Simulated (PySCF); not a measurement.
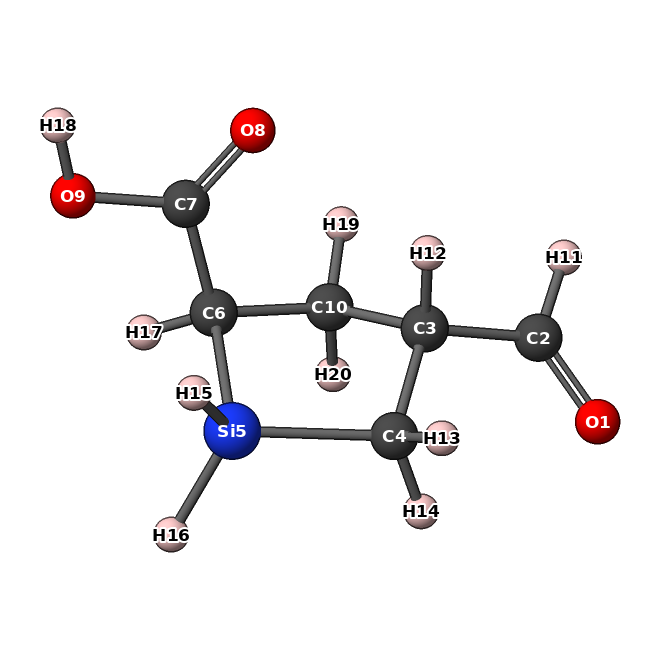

The questions are on Mulliken charges. Computed geometry: GFN2-xTB optimisation. No frequency run is at hand to confirm it as a minimum. Properties computed with PBE0/pcSseg-1, gas phase (PySCF 2.14.0).

Question: Which atom carries the highest charge (most positive or least negative)?

Answer: Si5 (0.72 e).

Question: And the lowest?

Answer: C6 (−0.60 e).

List the Mulliken charges.

```json
{"atom": "O1", "value (e)": "−0.35"}
{"atom": "C2", "value (e)": "0.32"}
{"atom": "C3", "value (e)": "−0.38"}
{"atom": "C4", "value (e)": "−0.45"}
{"atom": "Si5", "value (e)": "0.72"}
{"atom": "C6", "value (e)": "−0.60"}
{"atom": "C7", "value (e)": "0.51"}
{"atom": "O8", "value (e)": "−0.42"}
{"atom": "O9", "value (e)": "−0.37"}
{"atom": "C10", "value (e)": "−0.10"}
{"atom": "H11", "value (e)": "0.08"}
{"atom": "H12", "value (e)": "0.17"}
{"atom": "H13", "value (e)": "0.15"}
{"atom": "H14", "value (e)": "0.16"}
{"atom": "H15", "value (e)": "−0.06"}
{"atom": "H16", "value (e)": "−0.07"}
{"atom": "H17", "value (e)": "0.17"}
{"atom": "H18", "value (e)": "0.24"}
{"atom": "H19", "value (e)": "0.14"}
{"atom": "H20", "value (e)": "0.13"}
```

Mulliken values depend strongly on the basis set and can even reverse the polarity of a bond. The geometry is semi-empirical. Around Si such bond lengths and angles can be off by a tenth of an ångström or more and by several degrees, and values that hang on the shape move with them.

The PBE0/pcSseg-1 NMR shielding run behind this (20 atoms in its input) took 78 s of wall time on one thread of Arm Neoverse N1, with a peak memory of 0.99 GiB. The host was shared with other jobs.
